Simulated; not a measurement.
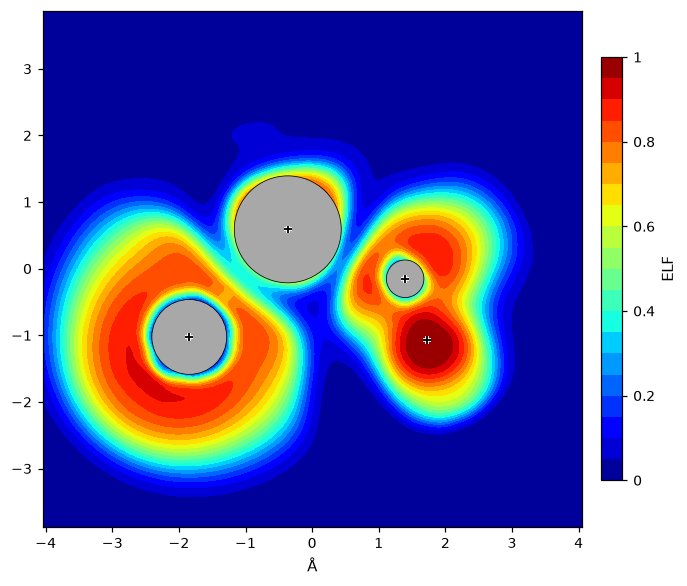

The ELF on a plane through atoms (crosses mark nuclei in the plane; grey discs cover the cores).

Computed with RKS PBE0-D4/def2-TZVP.

Candidates:
A. AlBrCl2
B. C8H18F2N2W
C. H3O3STa

Which system is this?

Answer. Candidate C: H3O3STa on the plane of atoms Ta1, O5 and H6, which holds Ta, S, O and H. Ta–O (1.91 Å): the ELF peaks at about 0.85 in the valence shell of O, 0.5 Å from its nucleus, and drops to about 0.25 between the two atoms. Ta–S (2.19 Å): the ELF peaks at about 0.75 in the valence shell of S, 0.9 Å from its nucleus, and is about 0.45 at the midpoint.

Time and hardware: 3 timed runs behind this (PBE0-D4/def2-TZVP single point) took 2.3 to 46 s of wall time each, on 4 threads of Arm Neoverse V1 or Arm Neoverse V2. Shared hosts; development build.
